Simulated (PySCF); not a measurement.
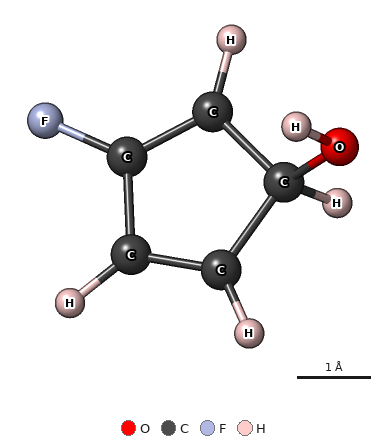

Fig. 1: The structure as given in the input (ball-and-stick view, seen at a tilt).

# Spin–spin coupling calculation, with input and output: C₅H₅FO

C₅H₅FO, SMILES O[C@H]1C=CC(F)=C1, computed with B3LYP/pcseg-1 F:pcJ-1 H:pcJ-1 indirect spin-spin coupling, non-relativistic, gas phase (PySCF 2.14.0).

The geometry comes from this level: GFN2-xTB.

Input:
```
{"job": {"kind": "j", "xc": "B3LYP", "basis": {"default": "pcseg-1", "F": "pcJ-1", "H": "pcJ-1"}, "nuclei": ["F", "H"]}, "charge": 0, "multiplicity": 1}
O     -2.039814    -0.660400     0.205064
C     -0.854567    -0.269541    -0.433277
C     -0.365221     1.128683    -0.132082
C      0.933783     1.095875     0.175975
C      1.366948    -0.291774     0.159032
F      2.627744    -0.641158     0.440234
C      0.364117    -1.115432    -0.154854
H     -1.897450    -0.639537     1.158216
H     -1.081818    -0.328235    -1.508070
H     -1.009057     1.985194    -0.192429
H      1.584043     1.917799     0.410951
H      0.376085    -2.184215    -0.232867
```

The first line tells a small driver script what to run in PySCF; the rest is the geometry in Å.

Command:
```bash
OMP_NUM_THREADS=1 python <driver script> task.json out
```

The program's output:
```
coarse grid: 10704 points
cycle   1  E = -368.3373223123  dE =  1.202e+00  |g| = 7.372e-01  |ddm| = 3.467e+00
cycle   2  E = -368.2236674545  dE =  1.137e-01  |g| = 1.088e+00  |ddm| = 1.724e+00
cycle   3  E = -368.4346426450  dE = -2.110e-01  |g| = 1.283e-01  |ddm| = 1.129e+00
cycle   4  E = -368.4382920191  dE = -3.649e-03  |g| = 4.751e-02  |ddm| = 1.819e-01
cycle   5  E = -368.4387637809  dE = -4.718e-04  |g| = 2.066e-02  |ddm| = 6.013e-02
cycle   6  E = -368.4388637744  dE = -9.999e-05  |g| = 4.627e-03  |ddm| = 2.272e-02
cycle   7  E = -368.4388688646  dE = -5.090e-06  |g| = 8.109e-04  |ddm| = 5.215e-03
final grid: 105712 points
cycle   8  E = -368.5076493312  dE = -6.429e-05  |g| = 6.474e-03  |ddm| = 2.711e-02
cycle   9  E = -368.5076389289  dE =  1.040e-05  |g| = 1.014e-02  |ddm| = 1.412e-02
cycle  10  E = -368.5076577903  dE = -1.886e-05  |g| = 9.130e-04  |ddm| = 9.158e-03
cycle  11  E = -368.5076579450  dE = -1.546e-07  |g| = 2.658e-04  |ddm| = 1.084e-03
cycle  12  E = -368.5076579565  dE = -1.152e-08  |g| = 1.556e-04  |ddm| = 3.741e-04
cycle  13  E = -368.5076579626  dE = -6.101e-09  |g| = 1.974e-05  |ddm| = 1.608e-04
cycle  14  E = -368.5076579627  dE = -8.231e-11  |g| = 8.533e-06  |ddm| = 2.974e-05
```

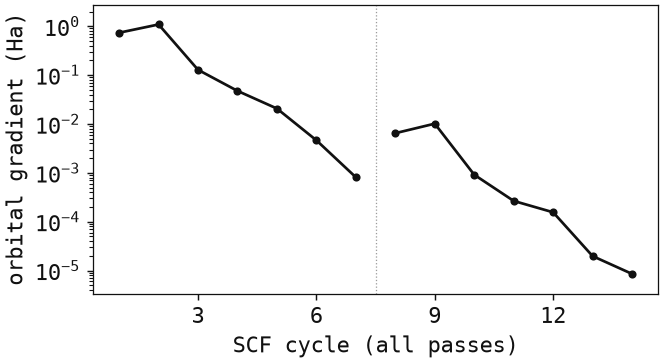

Fig. 2: Convergence of the self-consistent field: orbital gradient against the SCF cycle. The dotted line marks the change from a coarse to the final integration grid. The first 7 cycles use a coarse grid, the final grid takes over at cycle 8, and the field converges after 14 cycles in all.

```
converged SCF energy = -368.5076579627

Indirect spin-spin couplings (Hz)
  i      j    bonds     total        FC       PSO       DSO        SD
  5 F    7 H    5      0.319     0.223     0.321    -0.645     0.420
  5 F    8 H    4      6.918     7.634     0.478    -1.279     0.086
  5 F    9 H    4      4.100     5.259     0.539    -1.599    -0.099
  5 F   10 H    3     -0.531     0.033    -0.089    -0.363    -0.112
  5 F   11 H    3     -1.616     3.632    -4.114    -0.631    -0.503
  7 H    8 H    3     15.270    16.596     3.159    -4.485         -
  7 H    9 H    4     -0.316    -0.079     0.407    -0.643         -
  7 H   10 H    5     -0.265     0.108     0.592    -0.965         -
  7 H   11 H    4     -0.303    -0.092     0.344    -0.554         -
  8 H    9 H    3      1.346     1.496     0.637    -0.787         -
  8 H   10 H    4     -2.242    -1.558     1.081    -1.765         -
  8 H   11 H    3      2.390     2.572     0.603    -0.786         -
  9 H   10 H    3      6.689     7.257     0.528    -1.096         -
  9 H   11 H    4      2.006     2.738     1.393    -2.125         -
 10 H   11 H    4      0.702     1.509     1.382    -2.189         -
```

Results in brief:

- outcome: converged
- total energy: −368.507658 hartree
- HOMO: −6.49 eV
- LUMO: −1.53 eV
- dipole moment: 1.15 D
- hardware: 1 CPU thread, shared host
- wall time: 25 s
- peak memory: 0.74 GiB

Hardware: one thread of Arm Neoverse N1. The machine was shared with other jobs.
